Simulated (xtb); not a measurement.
Geometry relaxation, with input and output: C2H2F3O (part 1 of 3)

- system: C2H2F3O, multiplicity 2, SMILES [O]C(F)(F)CF
- method: GFN2-xTB (xtb 6.7.1)

The geometry: force field.

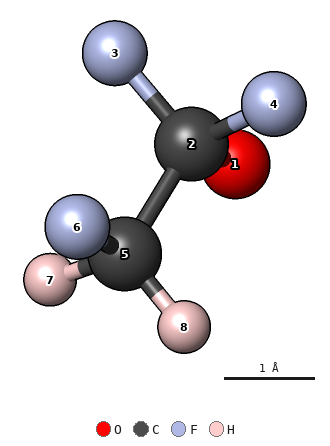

*The input geometry (ball-and-stick view, seen at an oblique angle; atoms are numbered from 1 in the order of the input).*

Bond lengths as drawn: C–C 1.54 Å, C–F 1.33 to 1.39 Å, C–H 1.06 to 1.08 Å and C–O 1.33 Å.

### Input (mol.coord)
```
$coord
     -1.053900259704     -2.714402605412      1.784846324709  o
      0.119997608914     -0.548965439204      1.309769176978  c
      2.571350337778     -0.944107171863      1.685824675779  f
     -0.451644543786      1.311091985265      2.954586795852  f
     -0.278734603382      0.365284059890     -1.431467539404  c
      1.051065670517      2.581932804076     -1.849663930784  f
      0.415739747418     -1.008357860100     -2.780543019774  h
     -2.199452236452      0.849620865632     -1.778799201110  h
$end
```

Launch command:
```bash
xtb mol.coord --json --opt --uhf 1 --parallel 1 | tee run.log
```

### Output
```
* xtb version 6.7.1
   ID    Z sym.   atoms
    1    8 o      1
    2    6 c      2, 5
    3    9 f      3, 4, 6
    4    1 h      7, 8

           -------------------------------------------------
          |                Calculation Setup                |
           -------------------------------------------------

          program call               : xtb mol.coord --json --opt --uhf 1 --parallel 1
          coordinate file            : mol.coord
          omp threads                :                     1

           -------------------------------------------------
          |                 G F N 2 - x T B                 |
           -------------------------------------------------

      * Hamiltonian:
        H0-scaling (s, p, d)           1.850000    2.230000    2.230000
        zeta-weighting                 0.500000
      * Dispersion:
        s8                             2.700000
        a1                             0.520000
        a2                             5.000000
        s9                             5.000000
      * Repulsion:
        kExp                           1.500000    1.000000
        rExp                           1.000000
      * Coulomb:
        alpha                          2.000000
        third order                    shell-resolved
        anisotropic                    true
        a3                             3.000000
        a5                             4.000000
        cn-shift                       1.200000
        cn-exp                         4.000000
        max-rad                        5.000000

          ...................................................
          :                      SETUP                      :
          :.................................................:
          :  # basis functions                  26          :
          :  # atomic orbitals                  26          :
          :  # shells                           14          :
          :  # electrons                        37          :
          :  max. iterations                   250          :
          :  Hamiltonian                  GFN2-xTB          :
          :  restarted?                      false          :
          :  GBSA solvation                  false          :
          :  PC potential                    false          :
          :  electronic temp.          300.0000000     K    :
          :  accuracy                    1.0000000          :
          :  -> integral cutoff          0.2500000E+02      :
          :  -> integral neglect         0.1000000E-07      :
          :  -> SCF convergence          0.1000000E-05 Eh   :
          :  -> wf. convergence          0.1000000E-03 e    :
          :  Broyden damping             0.4000000          :
          :  net charge                          0          :
          :  unpaired electrons                  1          :
          ...................................................

 iter      E             dE          RMSdq      gap      omega  full diag
   1    -23.4759639 -0.234760E+02  0.513E+00   12.08       0.0  T
   2    -23.5251952 -0.492313E-01  0.327E+00   10.50       1.0  T
   3    -23.5438081 -0.186129E-01  0.188E+00   11.68       1.0  T
   4    -23.5494053 -0.559722E-02  0.710E-01   11.23       1.0  T
   5    -23.5518770 -0.247168E-02  0.129E-01   11.43       1.0  T
   6    -23.5518792 -0.226301E-05  0.457E-02   11.45       1.0  T
   7    -23.5518868 -0.754977E-05  0.936E-03   11.45       3.8  T
   8    -23.5518869 -0.167151E-06  0.364E-03   11.44       9.7  T
   9    -23.5518870 -0.858243E-08  0.163E-03   11.44      21.7  T
  10    -23.5518870 -0.302330E-08  0.247E-04   11.44     142.9  T
  11    -23.5518870 -0.129024E-09  0.951E-05   11.44     371.9  T

   *** convergence criteria satisfied after 11 iterations ***

         #    Occupation            Energy/Eh            Energy/eV
      -------------------------------------------------------------
         1        2.0000           -0.8973898             -24.4192
       ...           ...                  ...                  ...
        13        2.0000           -0.5610020             -15.2656
        14        2.0000           -0.5542290             -15.0813
        15        2.0000           -0.5490504             -14.9404
        16        2.0000           -0.5359559             -14.5841
        17        2.0000           -0.5272397             -14.3469
        18        2.0000           -0.5084541             -13.8357
        19        1.0000           -0.4892801             -13.3140 (HOMO)
        20                         -0.0687348              -1.8704 (LUMO)
        21                         -0.0089453              -0.2434
        22                          0.0275309               0.7492
        23                          0.0935899               2.5467
        24                          0.1289276               3.5083
       ...                                ...                  ...
        26                          0.2146420               5.8407
      -------------------------------------------------------------
                  HL-Gap            0.4205453 Eh           11.4436 eV
             Fermi-level           -0.3889373 Eh          -10.5835 eV

 SCC (total)                   0 d,  0 h,  0 min,  0.004 sec
 SCC setup                      ...        0 min,  0.000 sec (  1.699%)
 Dispersion                     ...        0 min,  0.000 sec (  0.754%)
 classical contributions        ...        0 min,  0.000 sec (  0.322%)
 integral evaluation            ...        0 min,  0.001 sec ( 14.828%)
 iterations                     ...        0 min,  0.002 sec ( 50.094%)
 molecular gradient             ...        0 min,  0.001 sec ( 29.498%)
 printout                       ...        0 min,  0.000 sec (  2.624%)

         :::::::::::::::::::::::::::::::::::::::::::::::::::::
         ::                     SUMMARY                     ::
         :::::::::::::::::::::::::::::::::::::::::::::::::::::
         :: total energy             -23.458440945006 Eh    ::
         :: gradient norm              0.110500605522 Eh/a0 ::
         :: HOMO-LUMO gap             11.443620748045 eV    ::
         ::.................................................::
         :: SCC energy               -23.551886300103 Eh    ::
         :: -> isotropic ES            0.063505363352 Eh    ::
         :: -> anisotropic ES          0.002703720847 Eh    ::
         :: -> anisotropic XC         -0.019773219544 Eh    ::
         :: -> dispersion             -0.003312775056 Eh    ::
         :: repulsion energy           0.093445355097 Eh    ::
         :: add. restraining           0.000000000000 Eh    ::
         :: total charge               0.000000000000 e     ::
         :::::::::::::::::::::::::::::::::::::::::::::::::::::

      -----------------------------------------------------------
     |                   =====================                   |
     |                        A N C O P T                        |
     |                   =====================                   |
     |               Approximate Normal Coordinate               |
     |                Rational Function Optimizer                |
      -----------------------------------------------------------
      -----------------------------------------------------------
     |                   =====================                   |
     |                        A N C O P T                        |
     |                   =====================                   |
     |               Approximate Normal Coordinate               |
     |                Rational Function Optimizer                |
      -----------------------------------------------------------

          ...................................................
          :                      SETUP                      :
          :.................................................:
          :   optimization level            normal          :
          :   max. optcycles                   200          :
          :   ANC micro-cycles                  20          :
          :   degrees of freedom                18          :
          :.................................................:
          :   RF solver                   davidson          :
          :   write xtbopt.log                true          :
          :   linear?                        false          :
          :   energy convergence         0.5000000E-05 Eh   :
          :   grad. convergence          0.1000000E-02 Eh/α :
          :   maxmium RF displ.          1.0000000          :
          :   Hlow (freq-cutoff)         0.1000000E-01      :
          :   Hmax (freq-cutoff)         5.0000000          :
          :   S6 in model hess.         20.0000000          :
          ...................................................

generating ANC from exact Hessian ...
Using Lindh-Hessian (1995)
 Shifting diagonal of input Hessian by    0.0000000000000000
 Lowest  eigenvalues of input Hessian
    0.000000    0.000000    0.000000    0.000000    0.000000    0.000000
    0.022335    0.046119    0.048264    0.079076    0.100799    0.103007
    0.164622    0.182823    0.263550    0.271712    0.290368    0.487520
 Highest eigenvalues
    0.921795    1.208269    1.373034    1.471691    1.701648    1.844695

........................................................................
.............................. CYCLE    1 ..............................
........................................................................

 iter      E             dE          RMSdq      gap      omega  full diag
   1    -23.5518870 -0.235519E+02  0.577E-05   11.44       0.0  T
   2    -23.5518870  0.321165E-11  0.512E-05   11.44     690.0  T
   3    -23.5518870 -0.219238E-10  0.165E-05   11.44    2146.9  T
     SCC iter.                  ...        0 min,  0.001 sec
     gradient                   ...        0 min,  0.001 sec
 * total energy  :   -23.4584409 Eh     change       -0.2442491E-10 Eh
   gradient norm :     0.1105003 Eh/α   predicted     0.0000000E+00 (-100.00%)
   displ. norm   :     0.2324308 α      lambda       -0.1450437E-01
   maximum displ.:     0.1634509 α      in ANC's #4, #5, #9, ...

........................................................................
.............................. CYCLE    2 ..............................
........................................................................

 iter      E             dE          RMSdq      gap      omega  full diag
   1    -23.5585317 -0.235585E+02  0.658E-01   12.11       0.0  T
   2    -23.5588782 -0.346479E-03  0.377E-01   11.86       1.0  T
   3    -23.5595829 -0.704759E-03  0.259E-01   12.02       1.0  T
   4    -23.5597173 -0.134417E-03  0.165E-02   11.98       2.1  T
   5    -23.5597179 -0.602649E-06  0.796E-03   11.97       4.4  T
   6    -23.5597180 -0.197963E-07  0.368E-03   11.97       9.6  T
   7    -23.5597180 -0.599738E-08  0.428E-04   11.97      82.7  T
   8    -23.5597180 -0.379785E-09  0.193E-04   11.97     183.3  T
     SCC iter.                  ...        0 min,  0.001 sec
     gradient                   ...        0 min,  0.001 sec
 * total energy  :   -23.4693675 Eh     change       -0.1092658E-01 Eh
   gradient norm :     0.0807144 Eh/α   predicted    -0.7643976E-02 ( -30.04%)
   displ. norm   :     0.2129234 α      lambda       -0.1076469E-01
   maximum displ.:     0.1310425 α      in ANC's #4, #18, #16, ...

........................................................................
.............................. CYCLE    3 ..............................
........................................................................

 iter      E             dE          RMSdq      gap      omega  full diag
   1    -23.5690609 -0.235691E+02  0.595E-01   11.35       0.0  T
   2    -23.5695296 -0.468705E-03  0.261E-01   11.24       1.0  T
   3    -23.5696352 -0.105593E-03  0.221E-01   11.31       1.0  T
   4    -23.5697260 -0.907832E-04  0.261E-02   11.29       1.4  T
   5    -23.5697270 -0.106161E-05  0.732E-03   11.29       4.8  T
   6    -23.5697271 -0.685135E-07  0.396E-03   11.29       8.9  T
   7    -23.5697271 -0.560449E-08  0.613E-04   11.29      57.7  T
   8    -23.5697271 -0.814154E-09  0.178E-04   11.29     198.9  T
     SCC iter.                  ...        0 min,  0.001 sec
     gradient                   ...        0 min,  0.001 sec
 * total energy  :   -23.4757021 Eh     change       -0.6334564E-02 Eh
   gradient norm :     0.0301058 Eh/α   predicted    -0.5626365E-02 ( -11.18%)
   displ. norm   :     0.0584087 α      lambda       -0.1458818E-02
   maximum displ.:     0.0275788 α      in ANC's #16, #18, #11, ...

........................................................................
.............................. CYCLE    4 ..............................
........................................................................

 iter      E             dE          RMSdq      gap      omega  full diag
   1    -23.5739082 -0.235739E+02  0.159E-01   10.66       0.0  T
   2    -23.5739372 -0.290458E-04  0.769E-02   10.66       1.0  T
   3    -23.5739370  0.188409E-06  0.427E-02   10.67       1.0  T
   4    -23.5739402 -0.315741E-05  0.106E-02   10.66       3.3  T
   5    -23.5739404 -0.205028E-06  0.170E-03   10.66      20.7  T
   6    -23.5739404 -0.489356E-08  0.960E-04   10.66      36.8  T
   7    -23.5739404 -0.367049E-09  0.138E-04   10.66     256.4  T
     SCC iter.                  ...        0 min,  0.001 sec
     gradient                   ...        0 min,  0.001 sec
 * total energy  :   -23.4767305 Eh     change       -0.1028407E-02 Eh
   gradient norm :     0.0160959 Eh/α   predicted    -0.7318965E-03 ( -28.83%)
   displ. norm   :     0.0703540 α      lambda       -0.8239978E-03
   maximum displ.:     0.0338744 α      in ANC's #4, #5, #9, ...

........................................................................
.............................. CYCLE    5 ..............................
........................................................................

 iter      E             dE          RMSdq      gap      omega  full diag
   1    -23.5762045 -0.235762E+02  0.136E-01   10.03       0.0  T
   2    -23.5762212 -0.167118E-04  0.729E-02   10.04       1.0  T
   3    -23.5762212  0.438011E-07  0.286E-02   10.04       1.2  T
   4    -23.5762224 -0.122702E-05  0.765E-03   10.04       4.6  T
   5    -23.5762226 -0.204846E-06  0.224E-03   10.04      15.8  T
   6    -23.5762226 -0.131627E-07  0.955E-04   10.04      37.0  T
   7    -23.5762226 -0.340592E-09  0.838E-05   10.04     421.8  T
     SCC iter.                  ...        0 min,  0.001 sec
     gradient                   ...        0 min,  0.001 sec
 * total energy  :   -23.4772257 Eh     change       -0.4952471E-03 Eh
   gradient norm :     0.0090356 Eh/α   predicted    -0.4140398E-03 ( -16.40%)
   displ. norm   :     0.0245227 α      lambda       -0.1164838E-03
   maximum displ.:     0.0134637 α      in ANC's #4, #10, #5, ...

........................................................................
.............................. CYCLE    6 ..............................
........................................................................

 iter      E             dE          RMSdq      gap      omega  full diag
   1    -23.5766043 -0.235766E+02  0.405E-02    9.78       0.0  T
   2    -23.5766073 -0.293383E-05  0.233E-02    9.78       1.5  T
   3    -23.5766077 -0.454543E-06  0.134E-02    9.78       2.6  T
   4    -23.5766079 -0.137080E-06  0.217E-03    9.78      16.3  T
   5    -23.5766079 -0.243495E-07  0.660E-04    9.78      53.6  T
   6    -23.5766079 -0.195421E-09  0.291E-04    9.78     121.4  T
     SCC iter.                  ...        0 min,  0.001 sec
     gradient                   ...        0 min,  0.001 sec
 * total energy  :   -23.4773080 Eh     change       -0.8223206E-04 Eh
   gradient norm :     0.0060853 Eh/α   predicted    -0.5827622E-04 ( -29.13%)
   displ. norm   :     0.0190861 α      lambda       -0.6972502E-04
   maximum displ.:     0.0086209 α      in ANC's #16, #15, #4, ...

........................................................................
.............................. CYCLE    7 ..............................
........................................................................

 iter      E             dE          RMSdq      gap      omega  full diag
   1    -23.5768742 -0.235769E+02  0.407E-02    9.55       0.0  T
   2    -23.5768792 -0.501116E-05  0.231E-02    9.54       1.5  T
   3    -23.5768804 -0.122576E-05  0.131E-02    9.54       2.7  T
   4    -23.5768804 -0.385347E-07  0.235E-03    9.54      15.0  T
   5    -23.5768805 -0.281813E-07  0.596E-04    9.54      59.3  T
   6    -23.5768805 -0.624134E-09  0.292E-04    9.54     121.2  T
     SCC iter.                  ...        0 min,  0.001 sec
     gradient                   ...        0 min,  0.001 sec
 * total energy  :   -23.4773537 Eh     change       -0.4571152E-04 Eh
   gradient norm :     0.0030587 Eh/α   predicted    -0.3487498E-04 ( -23.71%)
   displ. norm   :     0.0091940 α      lambda       -0.2071541E-04
   maximum displ.:     0.0044159 α      in ANC's #16, #15, #11, ...
```

Time and hardware: the xtb run behind this (8 atoms in its input) needed 0.06 s of wall time on one thread of Intel Xeon Platinum 8488C (Sapphire Rapids). The host was shared, so the time is rough.
